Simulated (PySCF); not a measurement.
# CHBrF (SMILES F[CH]Br): UTPSSh/ma-def2-SVP

Aim: the vertical ionisation energy of CHBrF at UTPSSh/ma-def2-SVP, from 2 runs. 

Program for the calculation: PySCF 2.14.0.

### Step 1. The system as given

CHBrF: 4 atoms, total charge 0, spin state doublet. SMILES: `F[CH]Br`. Geometry: relaxed at PBE0-D4/def2-TZVP.

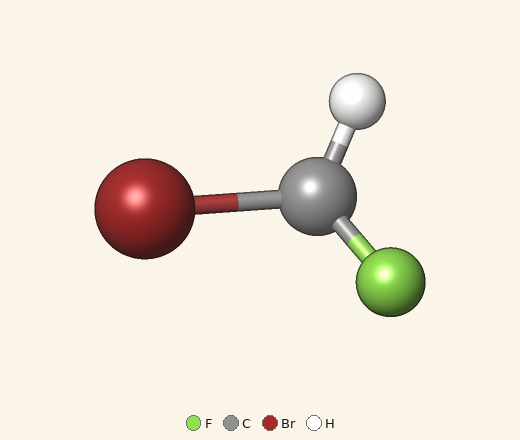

Viewed from a chosen angle; fluorine green, carbon grey, bromine red, hydrogen white.

### Step 2. A single-point energy at UTPSSh/ma-def2-SVP

File input.py:

```python
from pyscf import gto, dft

mol = gto.Mole()
mol.atom = 'F -0.273300 -1.047600 0.789100; C 0.224500 -0.188500 -0.084400; Br -1.030200 0.869300 -0.965500; H 1.134400 0.306500 0.240500'
mol.charge = 0
mol.max_memory = 1860
mol.verbose = 4
mol.spin = 1
mol.basis = 'ma-def2-svp'
mol.build()

myscf = dft.UKS(mol)
myscf.xc = 'tpssh'
myscf.conv_tol = 1e-10
myscf.grids.level = 4
myscf.kernel()
if not myscf.converged:
    myscf = myscf.newton().run(myscf.mo_coeff, myscf.mo_occ)

e_final = myscf.e_tot
print('E(%s) = %.9f' % ('TPSSH', e_final))
```

Command:

```
OMP_NUM_THREADS=1 python input.py
```

The log of the run:

```text
PySCF version 2.14.0

[INPUT] num. atoms = 4
[INPUT] num. electrons = 51
[INPUT] charge = 0
[INPUT] spin (= nelec alpha-beta = 2S) = 1
[INPUT] symmetry False subgroup None
[INPUT] Mole.unit = angstrom
[INPUT] Symbol           X                Y                Z      unit          X                Y                Z       unit  Magmom
[INPUT]  1 F     -0.273300000000  -1.047600000000   0.789100000000 AA   -0.516462149844  -1.979677088094   1.491182884894 Bohr   0.0
[INPUT]  2 C      0.224500000000  -0.188500000000  -0.084400000000 AA    0.424243514965  -0.356213374481  -0.159492884913 Bohr   0.0
[INPUT]  3 Br    -1.030200000000   0.869300000000  -0.965500000000 AA   -1.946795853527   1.642738920084  -1.824530573268 Bohr   0.0
[INPUT]  4 H      1.134400000000   0.306500000000   0.240500000000 AA    2.143705315707   0.579201057179   0.454479132958 Bohr   0.0

[... 40 lines left out ...]
WARN: HOMO -0.165799149288809 >= LUMO -0.165799149288812
[... 50 lines left out ...]
converged SCF energy = -2712.13932679873  <S^2> = 0.75387916  2S+1 = 2.0038754
E(TPSSH) = -2712.139326799
```

Run time: 24 s. Hardware: 1 thread of Arm Neoverse V2, shared host; peak memory 0.41 GiB.

### Step 3. The singlet cation at the same level

File input.py:

```python
from pyscf import gto, dft

mol = gto.M(
    atom=[
    ('F', (-0.273300, -1.047600, 0.789100)),
    ('C', (0.224500, -0.188500, -0.084400)),
    ('Br', (-1.030200, 0.869300, -0.965500)),
    ('H', (1.134400, 0.306500, 0.240500)),
],
    max_memory=1860,
    charge=1,
    basis='ma-def2-svp',
    verbose=3,
)

mf = dft.RKS(mol)
mf.xc = 'tpssh'
mf.conv_tol = 1e-10
mf.grids.level = 4
mf.kernel()
if not mf.converged:
    mf = mf.newton().run(mf.mo_coeff, mf.mo_occ)

energy = mf.e_tot
print(f'total energy: {energy:.8f} hartree')
```

Command:

```
OMP_NUM_THREADS=1 python input.py
```

The log of the run:

```text
converged SCF energy = -2711.80289415501
total energy: -2711.80289416 hartree
```

It took 11 s on 1 thread of Arm Neoverse V2, shared host; peak memory 0.41 GiB.

### Step 4. What came out

At UTPSSh/ma-def2-SVP:

| quantity | value |
| --- | --- |
| doublet CHBrF: total energy | -2712.13933 Eh |
| doublet CHBrF: dipole moment | 1.18 D |
| doublet CHBrF: HOMO energy (highest over α and β) | -6.02 eV |
| doublet CHBrF: LUMO energy (lowest over α and β) | -2.62 eV |
| doublet CHBrF: ⟨S²⟩ | 0.754 |
| singlet cation: total energy | -2711.80289 Eh |
| singlet cation: HOMO energy | -15.48 eV |
| singlet cation: LUMO energy | -12.14 eV |
| singlet cation: HOMO–LUMO gap | 3.34 eV |
| vertical ionisation energy (to the singlet cation) | 9.155 eV |

In words: Removing an electron at fixed nuclei costs 9.15 eV (211 kcal/mol). Only the singlet of the ionised species was computed; a triplet could lie lower. Mulliken charges (doublet CHBrF) run from -0.15 on F1 to +0.22 on H4; they depend strongly on the basis.
